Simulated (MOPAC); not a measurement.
**[C4CuN2O4]2− ([Cu(ox)(CN)2]2-): PM7- (COSMO ethanol, electric field (1, -0.2, 0.2) V/angstrom)**

Aim: the vertical electron affinity of [C4CuN2O4]2− ([Cu(ox)(CN)2]2-) at PM7- (COSMO ethanol, electric field (1, -0.2, 0.2) V/angstrom), from 2 runs. 

Program for the calculation: MOPAC 23.2.5.

6 further runs of the same task are left out: 1 that didn't finish, 5 set aside as unsound or not needed.

**1. The system as given**

[C4CuN2O4]2− has 11 atoms, charge -2, and is taken as a doublet. SMILES: `N#[C][Cu-2]1([C]#N)[O]C(=O)C(=O)[O]1`. Geometry: a GFN2-xTB relaxation, a rough one for these elements and not checked as a minimum.

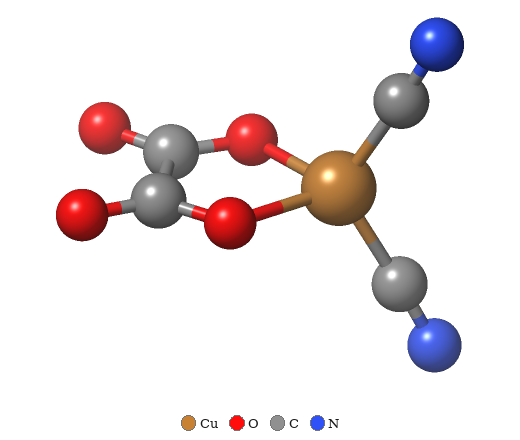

Viewed from a chosen angle; copper orange, oxygen red, carbon grey, nitrogen blue.

**2. Energy and forces at PM7- (COSMO ethanol, electric field (1, -0.2, 0.2) V/angstrom)**

mol.xyz reads:

```xyz
11

Cu    -0.708140    -0.676820    -0.015920
O      0.593090     0.057960     1.277470
C      1.322580     0.963970     0.770930
O      2.212810     1.570470     1.377990
C      1.038040     1.298730    -0.714080
O      1.700560     2.173350    -1.284370
O      0.113650     0.623270    -1.260410
C     -2.457260    -0.204970     0.340520
N     -3.530740     0.143970     0.569650
C     -0.296710    -2.434130    -0.406890
N      0.012120    -3.515800    -0.654890
```

run.mop reads:

```
DOUBLET FIELD=(1.0,-0.2,0.2) BONDS CHARGE=-2 PRECISE GRADIENTS UHF EPS=24.9 1SCF PM7- AUX(PRECISION=6) T=10M THREADS=1
mol.xyz

Cu   0.000000  1    0.000000  1    0.000000  1     0   0   0
O    1.976350  1    0.000000  1    0.000000  1     1   0   0
C    1.268697  1  112.506483  1    0.000000  1     2   1   0
O    1.236476  1  124.627709  1  180.297679  1     3   2   1
C    1.548639  1  115.567725  1    0.373652  1     3   2   1
O    1.236577  1  119.781031  1  179.752525  1     5   3   2
O    1.268550  1  115.579653  1  359.537191  1     5   3   2
C    1.846378  1  113.726447  1  250.288423  1     1   2   3
N    4.185019  1   41.251815  1  108.828329  1     2   1   3
C    1.846692  1  110.221913  1  112.705502  1     1   2   3
N    4.104059  1   43.524159  1  248.060439  1     2   1   3
```

On the command line:

```bash
$ obabel mol.xyz -omopin -xk "DOUBLET FIELD=(1.0,-0.2,0.2) BONDS CHARGE=-2 PRECISE GRADIENTS UHF EPS=24.9 1SCF PM7- AUX(PRECISION=6) T=10M THREADS=1" -O run.mop
$ mopac run.mop
```

run.out:

```text
MOPAC v23.2.5
PM7- CALCULATION RESULTS

 *  PM7        - The PM7 Hamiltonian to be used
 *  DOUBLET    - SPIN STATE DEFINED AS A DOUBLET
 *  FIELD      - AN EXTERNAL ELECTRIC FIELD IS TO BE USED
 *  UHF        - UNRESTRICTED HARTREE-FOCK CALCULATION
 *
 *
 *
 *                 CHARGE ON SYSTEM = -2
 *
 *
 *
 *  EPS=24.9   - USE COSMO IMPLICIT SOLVATION MODEL
 *  PRECISE    - TIGHTER CRITERIA TO BE USED
 *  1SCF       - DO 1 SCF AND THEN STOP
 *  THREADS=1  - MULTI-THREADING NOT USED
 *  AUX        - OUTPUT AUXILIARY INFORMATION
 *  GRADIENTS  - ALL GRADIENTS TO BE PRINTED
 *  BONDS      - FINAL BOND-ORDER MATRIX TO BE PRINTED
DOUBLET FIELD=(1.0,-0.2,0.2) BONDS CHARGE=-2 PRECISE GRADIENTS UHF EPS=24.9 1SCF PM7- AUX(PRECISION=6) T=10M THREADS=1
 mol.xyz

  ATOM    CHEMICAL      BOND LENGTH      BOND ANGLE     TWIST ANGLE
 NUMBER    SYMBOL       (ANGSTROMS)      (DEGREES)       (DEGREES)
   (I)                     NA:I           NB:NA:I       NC:NB:NA:I       NA    NB    NC
     1      Cu          0.00000000  *    0.0000000  *    0.0000000  *     0     0     0
     2       O          1.97635000  *    0.0000000  *    0.0000000  *     1     0     0
     3       C          1.26869700  *  112.5064830  *    0.0000000  *     2     1     0
     4       O          1.23647600  *  124.6277090  * -179.7023210  *     3     2     1
     5       C          1.54863900  *  115.5677250  *    0.3736520  *     3     2     1
     6       O          1.23657700  *  119.7810310  *  179.7525250  *     5     3     2
     7       O          1.26855000  *  115.5796530  *   -0.4628090  *     5     3     2
     8       C          1.84637800  *  113.7264470  * -109.7115770  *     1     2     3
     9       N          4.18501900  *   41.2518150  *  108.8283290  *     2     1     3
    10       C          1.84669200  *  110.2219130  *  112.7055020  *     1     2     3
    11       N          4.10405900  *   43.5241590  * -111.9395610  *     2     1     3

          CARTESIAN COORDINATES

    NO.       ATOM           X           Y           Z

     1        Cu          0.0000      0.0000      0.0000
     2         O          1.9764      0.0000      0.0000
     3         C          2.4620      1.1721      0.0000
     4         O          3.6709      1.4317     -0.0053
     5         C          1.4273      2.3243      0.0091
     6         O          1.8154      3.4983      0.0143
     7         O          0.2100      1.9673      0.0063
     8         C         -0.7429     -0.5701      1.5913
     9         N         -1.1700     -0.8906      2.6118
    10         C         -0.6383     -0.6689     -1.5986
    11         N         -0.9994     -1.0560     -2.6216

           Empirical Formula: C4 N2 O4 Cu  =    11 atoms

      MOLECULAR POINT GROUP   :   C2

 DOUBLET STATE CALCULATION

          UHF CALCULATION, NO. OF ALPHA ELECTRONS =   32
                           NO. OF BETA  ELECTRONS =   31

          THE ELECTRIC FIELD IS   1.00000  -0.20000   0.20000 VOLTS/ANGSTROM

 ALL CONVERGERS ARE NOW FORCED ON
 SHIFT=10, PULAY ON, CAMP-KING ON
 AND ITERATION COUNTER RESET

 -------------------------------------------------------------------------------
 DOUBLET FIELD=(1.0,-0.2,0.2) BONDS CHARGE=-2 PRECISE GRADIENTS UHF EPS=24.9 1SCF PM7- AUX(PRECISION=6) T=10M THREADS=1
 mol.xyz

     1SCF WAS SPECIFIED, SO BFGS WAS NOT USED
     SCF FIELD WAS ACHIEVED

                              PM7- CALCULATION

          FINAL HEAT OF FORMATION =       -350.66482 KCAL/MOL =   -1467.18161 KJ/MOL
          VAN DER WAALS AREA      =        179.24 SQUARE ANGSTROMS

          DIELECTRIC ENERGY       =         -7.93291 EV
          COSMO AREA              =        179.24 SQUARE ANGSTROMS
          COSMO VOLUME            =        171.36 CUBIC ANGSTROMS

          GRADIENT NORM           =        199.58436          =       60.17695 PER ATOM
          IONIZATION POTENTIAL    =         10.334586 EV
          ALPHA SOMO LUMO (EV)    =        -10.767 -0.954
          BETA  SOMO LUMO (EV)    =        -10.335 -0.955
          NO. OF ALPHA ELECTRONS  =         32
          NO. OF BETA  ELECTRONS  =         31
          MOLECULAR WEIGHT        =        203.6010         POINT GROUP:  C2

          MOLECULAR DIMENSIONS (Angstroms)

            Atom       Atom       Distance
            N     9    O     4     5.97300
            N    11    O     6     5.21731
            N    11    O     4     2.39914

          SCF CALCULATIONS        =          2

          WALL-CLOCK TIME         =      5.805 SECONDS
          COMPUTATION TIME        =      5.789 SECONDS

          LARGEST ATOMIC GRADIENTS

          Atom     Label                     Cartesian Gradients           Cartesian Coordinates       |Gradient|
                                           X          Y          Z        X          Y          Z

             3       C                  -1.757    -90.973      0.000    2.46199    1.17207    0.00000     90.990
             8       C                 -77.743     23.623    -11.180   -0.74293   -0.57012    1.59127     82.018
            10       C                 -77.421     24.817      9.208   -0.63832   -0.66888   -1.59857     81.821
             2       O                 -64.945      0.000      0.000    1.97635    0.00000    0.00000     64.945
             9       N                  -6.030    -59.134    -11.202   -1.17003   -0.89058    2.61181     60.487
             5       C                   1.830    -47.778     -8.845    1.42727    2.32426    0.00911     48.624
             7       O                  47.904      7.133     -3.633    0.20999    1.96728    0.00631     48.568
             1      Cu                 -46.121      9.224     -9.224    0.00000    0.00000    0.00000     47.930
             4       O                 -27.663     19.687      4.149    3.67089    1.43171   -0.00529     34.205
            11       N                   1.562    -30.326     14.787   -0.99944   -1.05599   -2.62162     33.775

       FINAL  POINT  AND  DERIVATIVES

   PARAMETER     ATOM    TYPE            VALUE        GRADIENT
      1          1 Cu    CARTESIAN X     0.000000    -46.121096  KCAL/ANGSTROM
      2          1 Cu    CARTESIAN Y     0.000000      9.224219  KCAL/ANGSTROM
      3          1 Cu    CARTESIAN Z     0.000000     -9.224219  KCAL/ANGSTROM
      4          2  O    BOND            1.976350    -64.945150  KCAL/ANGSTROM
      5          2  O    ANGLE           0.000000      0.000000  KCAL/RADIAN
      6          2  O    DIHEDRAL        0.000000      0.000000  KCAL/RADIAN
      7          3  C    BOND            1.268697     -1.756746  KCAL/ANGSTROM
      8          3  C    ANGLE         112.506483    -90.973177  KCAL/RADIAN
      9          3  C    DIHEDRAL        0.000000      0.000000  KCAL/RADIAN
     10          4  O    BOND            1.236476    -27.662648  KCAL/ANGSTROM
     11          4  O    ANGLE         124.627709     19.686972  KCAL/RADIAN
     12          4  O    DIHEDRAL      180.297679      4.149181  KCAL/RADIAN
     13          5  C    BOND            1.548639      1.829822  KCAL/ANGSTROM
     14          5  C    ANGLE         115.567725    -47.777750  KCAL/RADIAN
     15          5  C    DIHEDRAL        0.373652     -8.845341  KCAL/RADIAN
     16          6  O    BOND            1.236577     13.629490  KCAL/ANGSTROM
     17          6  O    ANGLE         119.781031     26.920800  KCAL/RADIAN
     18          6  O    DIHEDRAL      179.752525      3.826238  KCAL/RADIAN
     19          7  O    BOND            1.268550     47.903953  KCAL/ANGSTROM
     20          7  O    ANGLE         115.579653      7.133005  KCAL/RADIAN
     21          7  O    DIHEDRAL      359.537191     -3.633298  KCAL/RADIAN
     22          8  C    BOND            1.846378    -77.743206  KCAL/ANGSTROM
     23          8  C    ANGLE         113.726447     23.622649  KCAL/RADIAN
     24          8  C    DIHEDRAL      250.288423    -11.180043  KCAL/RADIAN
     25          9  N    BOND            4.185019     -6.029882  KCAL/ANGSTROM
     26          9  N    ANGLE          41.251815    -59.133780  KCAL/RADIAN
     27          9  N    DIHEDRAL      108.828329    -11.202333  KCAL/RADIAN
     28         10  C    BOND            1.846692    -77.421366  KCAL/ANGSTROM
     29         10  C    ANGLE         110.221913     24.816890  KCAL/RADIAN
     30         10  C    DIHEDRAL      112.705502      9.208349  KCAL/RADIAN
     31         11  N    BOND            4.104059      1.561797  KCAL/ANGSTROM
     32         11  N    ANGLE          43.524159    -30.326112  KCAL/RADIAN
     33         11  N    DIHEDRAL      248.060439     14.787030  KCAL/RADIAN

  ATOM    CHEMICAL      BOND LENGTH      BOND ANGLE     TWIST ANGLE
 NUMBER    SYMBOL       (ANGSTROMS)      (DEGREES)       (DEGREES)
   (I)                     NA:I           NB:NA:I       NC:NB:NA:I       NA    NB    NC
     1      Cu          0.00000000  *    0.0000000  *    0.0000000  *     0     0     0
     2       O          1.97635000  *    0.0000000  *    0.0000000  *     1     0     0
     3       C          1.26869700  *  112.5064830  *    0.0000000  *     2     1     0
     4       O          1.23647600  *  124.6277090  * -179.7023210  *     3     2     1
     5       C          1.54863900  *  115.5677250  *    0.3736520  *     3     2     1
     6       O          1.23657700  *  119.7810310  *  179.7525250  *     5     3     2
     7       O          1.26855000  *  115.5796530  *   -0.4628090  *     5     3     2
     8       C          1.84637800  *  113.7264470  * -109.7115770  *     1     2     3
     9       N          4.18501900  *   41.2518150  *  108.8283290  *     2     1     3
    10       C          1.84669200  *  110.2219130  *  112.7055020  *     1     2     3
    11       N          4.10405900  *   43.5241590  * -111.9395610  *     2     1     3

                             CARTESIAN COORDINATES

   1   Cu        0.000000000     0.000000000     0.000000000
   2    O        1.976350000     0.000000000     0.000000000
   3    C        2.461991945     1.172068249     0.000000000
   4    O        3.670888661     1.431709702    -0.005286109
   5    C        1.427269072     2.324261084     0.009110345
   6    O        1.815427375     3.498326021     0.014338429
   7    O        0.209986672     1.967280944     0.006310594
   8    C       -0.742927840    -0.570119223     1.591268053
   9    N       -1.170026467    -0.890575427     2.611814421
  10    C       -0.638322209    -0.668876027    -1.598568410
  11    N       -0.999437758    -1.055986812    -2.621617697

           Empirical Formula: C4 N2 O4 Cu  =    11 atoms

      MOLECULAR POINT GROUP   :   C2

          ALPHA EIGENVALUES
 -33.71672 -32.88182 -32.19806 -31.12860 -30.56083 -29.23872 -24.06005 -20.06578
 -19.06001 -17.48873 -17.39546 -17.33278 -16.27269 -15.47089 -15.38243 -14.25882
 -14.14910 -13.82850 -12.39907 -12.32450 -12.21395 -12.16171 -11.86706 -11.70776
 -11.64969 -11.58871 -11.43882 -11.10985 -11.07267 -11.03165 -10.92625 -10.76692
  -0.95437   0.93416   1.15974   2.58173   2.80669   2.82723   3.08691   3.43301
   3.44744   4.04984   4.64310   7.76250   8.45111   9.12478  35.27653  36.26552
  36.56193

           BETA EIGENVALUES
 -33.71259 -32.87826 -32.19655 -31.12533 -30.56136 -29.24074 -24.06081 -20.05924
 -18.99683 -17.48920 -17.39299 -17.32928 -16.27822 -15.47225 -15.38278 -14.25987
 -14.14935 -13.82912 -12.39450 -12.32413 -12.20669 -11.86766 -11.70732 -11.64185
 -11.52092 -11.12363 -11.06789 -10.83226 -10.56191 -10.49455 -10.33459  -0.95459
   0.55591   0.93421   1.15971   2.59413   2.80599   2.82810   3.08766   3.43247
   3.44692   4.05568   4.64308   7.76845   8.46423   9.56002  35.27650  36.27628
  36.56244

              NET ATOMIC CHARGES AND DIPOLE CONTRIBUTIONS

  ATOM NO.   TYPE          CHARGE      No. of ELECS.   s-Pop       p-Pop       d-Pop
    1         Cu           1.565800        9.4342     0.33564     0.10013     8.99843
    2          O          -0.856975        6.8570     1.87930     4.97767
    3          C           0.685911        3.3141     1.15421     2.15988
    4          O          -0.927049        6.9270     1.87372     5.05333
    5          C           0.639925        3.3601     1.10190     2.25817
    6          O          -0.749612        6.7496     1.88274     4.86687
    7          O          -0.681848        6.6818     1.88724     4.79461
    8          C          -0.262376        4.2624     1.41775     2.84463
    9          N          -0.580028        5.5800     1.82835     3.75167
   10          C          -0.330884        4.3309     1.40819     2.92269
   11          N          -0.502863        5.5029     1.82783     3.67503
 DIPOLE           X         Y         Z       TOTAL
 POINT-CHG.    -5.803    -2.396    -0.424     6.292
 HYBRID        -0.538    -0.688    -0.047     0.875
 SUM           -6.341    -3.084    -0.471     7.067

          ATOMIC ORBITAL ELECTRON POPULATIONS

     Atom    s        px        py        pz      x^2-y^2     xz        z^2       yz        xy
    1 Cu   0.33564   0.01927   0.01860   0.06226   1.98860   1.42178   1.93869   1.65431   1.99506
    2  O   1.87930   1.82042   1.44104   1.71621
    3  C   1.15421   0.78417   0.81029   0.56542
    4  O   1.87372   1.43021   1.89787   1.72525
    5  C   1.10190   0.78973   0.79341   0.67503
    6  O   1.88274   1.84348   1.36378   1.65961
    7  O   1.88724   1.29417   1.84241   1.65803
    8  C   1.41775   0.87622   0.84082   1.12758
    9  N   1.82835   1.20637   1.21226   1.33304
   10  C   1.40819   0.88573   0.88756   1.14941
   11  N   1.82783   1.17117   1.18870   1.31516

                    (SZ)    =    0.500000
                    (S**2)  =    0.753118

          ATOMIC ORBITAL SPIN POPULATIONS

    Atom   Total    s     px     py     pz   x^2-y^2  xz     z^2    yz     xy
         Atomic
    1 Cu  1.0063  0.010 -0.000 -0.000  0.000  0.011  0.578  0.060  0.345  0.002
    2  O -0.0008 -0.000 -0.001 -0.000 -0.000
    3  C  0.0001 -0.000 -0.000  0.000  0.000
    4  O  0.0000  0.000  0.000 -0.000  0.000
    5  C  0.0001 -0.000  0.000 -0.000  0.000
    6  O  0.0000  0.000 -0.000  0.000  0.000
    7  O -0.0012 -0.000 -0.000 -0.001 -0.000
    8  C -0.0029 -0.001 -0.000 -0.000 -0.001
    9  N  0.0007  0.000  0.000  0.000 -0.000
   10  C -0.0029 -0.001 -0.000 -0.000 -0.001
   11  N  0.0006 -0.000  0.000  0.000  0.000

          BONDING CONTRIBUTION OF EACH ALPHA M.O.

  0.6157  0.6211  0.6642  0.5489  0.6310  0.4667  0.4249  0.3472  0.4085  0.6433
  0.3662  0.3368  0.2182  0.4669  0.6154  0.2060  0.1763  0.2848  0.6324  0.9032
  0.4918  0.0436  0.3963  0.7295  0.8367  0.4190  0.2386  0.3233  0.0504  0.0062
  0.1378  0.2972 -0.9751 -1.1821 -0.9424 -0.9815 -0.9604 -0.9642 -0.9494 -0.9715
 -0.9721 -0.9757 -0.9358 -0.9575 -0.9506 -0.6176 -0.0208 -0.0719 -0.1196

          BONDING CONTRIBUTION OF EACH BETA  M.O.

  0.6156  0.6210  0.6643  0.5486  0.6310  0.4665  0.4249  0.3436  0.4078  0.6432
  0.3668  0.3311  0.2162  0.4669  0.6154  0.2061  0.1746  0.2848  0.6428  0.9050
  0.5159  0.3960  0.7501  0.9186  0.5620  0.2693  0.1202  0.4151  0.0028  0.0012
  0.0026 -0.9749 -0.0046 -1.1821 -0.9424 -0.9818 -0.9606 -0.9643 -0.9490 -0.9718
 -0.9722 -0.9770 -0.9357 -0.9594 -0.9598 -0.5816 -0.0208 -0.0722 -0.1196

            (VALENCIES)   BOND ORDERS

     1 Cu     (1.756)    10  C 0.282     8  C 0.270     7  O 0.098     2  O 0.086

     2  O     (1.636)     3  C 1.345     4  O 0.143     1 Cu 0.086     5  C 0.041     6  O 0.018

     3  C     (3.614)     4  O 1.360     2  O 1.345     5  C 0.795     7  O 0.073     6  O 0.064

     4  O     (1.546)     3  C 1.360     2  O 0.143     5  C 0.033     7  O 0.017

     5  C     (3.780)     6  O 1.488     7  O 1.445     3  C 0.795     2  O 0.041     4  O 0.033

     6  O     (1.742)     5  C 1.488     7  O 0.179     3  C 0.064     2  O 0.018

     7  O     (1.816)     5  C 1.445     6  O 0.179     1 Cu 0.098     3  C 0.073     4  O 0.017

     8  C     (3.173)     9  N 2.906     1 Cu 0.270    10  C 0.011

     9  N     (2.888)     8  C 2.906

    10  C     (3.214)    11  N 2.934     1 Cu 0.282     8  C 0.011

    11  N     (2.916)    10  C 2.934

 *                    *
 * JOB ENDED NORMALLY *
 *                    *

 TOTAL JOB TIME:             5.82 SECONDS

 == MOPAC DONE ==
```

It took 6.3 s on 1 thread of Arm Neoverse N1, shared host.

(Continued in part 2 of 2.)
